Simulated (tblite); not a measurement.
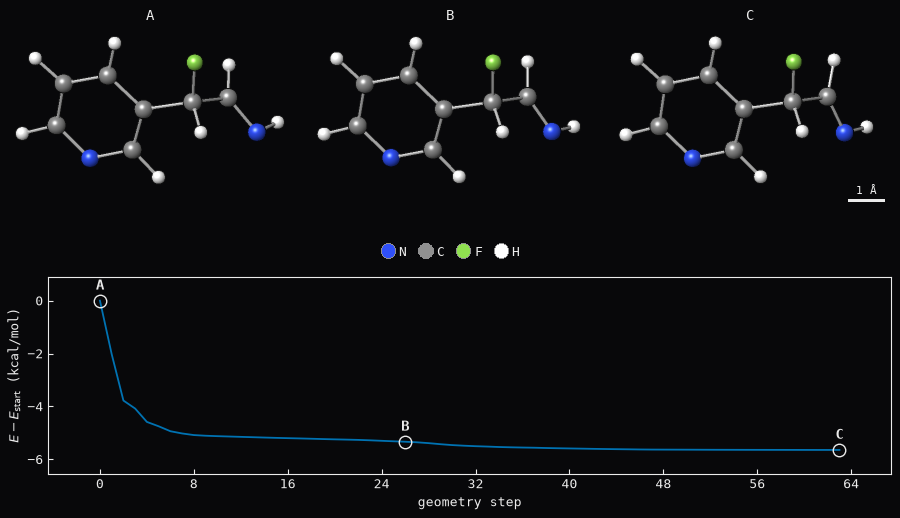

Frames of a relaxation of C7H7FN2, marked on the history of the run. A ball-and-stick model, seen at a tilt.

All numbers below come from GFN2-xTB geometry optimisation, gas phase (tblite 0.8.0). 

Q: Describe the path.

A: Over 63 geometry steps the energy falls by 5.65 kcal/mol. The atom that moves furthest after the best rigid fit is an N atom (0.40 Å). Largest moves by element: N 0.40 Å, H 0.38 Å, C 0.08 Å, F 0.04 Å. Among the contacts that change: C–N 1.311 → 1.251 Å, C–N 1.344 → 1.318 Å, C–C 1.408 → 1.387 Å, C–H 1.096 → 1.082 Å. Among the angles between lasting bonds that change: N–C–H 119.7° → 126.7°, C–N–H 109.7° → 115.9°, C–C–H 118.0° → 113.6°. Groups turn about C–C by about 20°. From step 0 to 26: an H atom moves most (0.17 Å), energy −5.34 kcal/mol. From step 26 to 63: N and H atoms move most (0.27 Å), energy −0.31 kcal/mol.

The GFN2-xTB geometry optimisation behind this (17 atoms in its input) took 1.3 s on one thread of Intel Xeon at 2.5 GHz, with a peak memory of 0.18 GiB. The host was shared with other jobs, which can slow a run.
